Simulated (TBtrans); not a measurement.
# Eigenchannels: C₂ in line between two Nb chains

The transmission of C₂ in line between two Nb chains is taken apart here into eigenchannels, independent ways through the junction (PBE in SIESTA and TBtrans, DZP basis). They are numbered by size at each energy, so that one number can stand for different waves at different energies. The atoms stand where they were built, without relaxation. Both spins are treated alike.

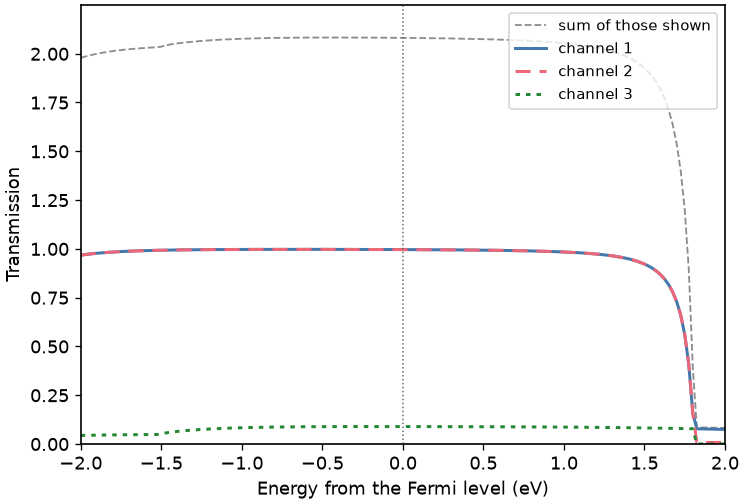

At the Fermi level channel 1, channel 2 and channel 3 pass 1.00, 1.00 and 0.09 of an electron wave for each spin. In this window channel 2 passes more than a tenth only up to 1.80 eV. The leads are straight, evenly spaced chains, which a free chain of such atoms needn't be.

Unless a measurement is named, the values are calculated.

Run time: 2.9 s on 4 MPI ranks of Arm Neoverse V1, shared host (TBtrans, transmission, PBE, Nb6C, 14 atoms, k-mesh 1×1×2, basis DZP, transverse mesh 1×1). The earlier runs whose files it reads are not counted.
